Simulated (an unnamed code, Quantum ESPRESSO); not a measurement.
# 2H-WSeTe, 1 layer: the energy at a withheld member of a series

Method. Quantum ESPRESSO 7.5, PBE, GBRV ultrasoft. Cell and atoms are first relaxed; each strained cell is then held and the atoms relax in it. A periodic run with 15 Å of vacuum in the starting cell and a dipole correction gives the vacuum levels, and bands follow along a path. The series steps biaxial strain. Energies count from the lowest.

```tsv
biaxial strain	energy (eV)
-4 %	0.1412
-3 %	0.0786
-2 %	0.0350
-1 %	0.0092
1 %	0.0062
2 %	0.0271
3 %	0.0617
4 %	0.1092
```

To predict: What is the energy at 0 %?

**Fit.** The rows at -1 % and 1 % give a slope of (0.0062 − (0.0092))/(1 − (−1)) = −0.0015, so a straight line gives 0.0077 eV. A parabola through these and the row at -2 % gives −0.0004 eV.

**Check.** 0.0000 eV. The line misses by +0.0077 and the parabola by −0.0004 eV. The parabola does better.

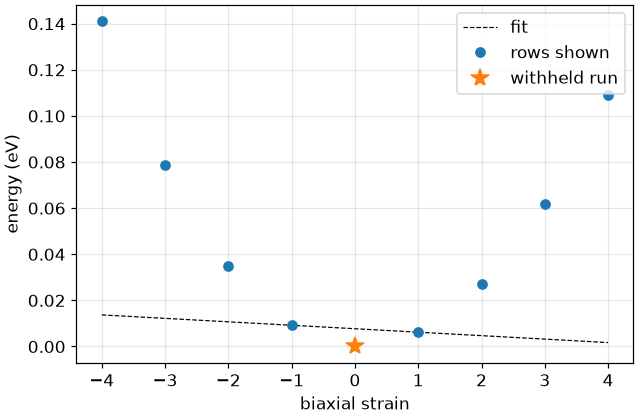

The rows shown, the fit and the withheld run.

Caveats: Semilocal gaps are too small; the 1×1 cell can't ripple over many cells under compression as a free sheet would. No spin-orbit coupling.

Measured cost of this study's runs, whether or not they are used above (PBE, TeWSe, 3 atoms), all on 8 MPI ranks of Arm Neoverse V1, shared host:

| program | run | k-mesh | cutoff | runs | wall time |
| --- | --- | --- | --- | --- | --- |
| Quantum ESPRESSO's pw.x | relaxation of atoms | 12×12×1 | 50 Ry | 9 | 17 to 66 s each |
| Quantum ESPRESSO's pw.x | SCF | 12×12×1 | 40 Ry | 9 | 23 to 31 s each |
| Quantum ESPRESSO's pp.x | post-processing | – | – | 9 | 1.1 s each |
| Quantum ESPRESSO's pw.x | bands at fixed density | – | 40 Ry | 9 | 11 to 15 s each |

Each time is that of one step. Some steps read the files of earlier runs, which need not all be listed here.

[Logs are printed without paths, hosts, clocks, repeated set-up lines and the standing remarks that a program may print on its own settings, such as how far it seeks lower states.]
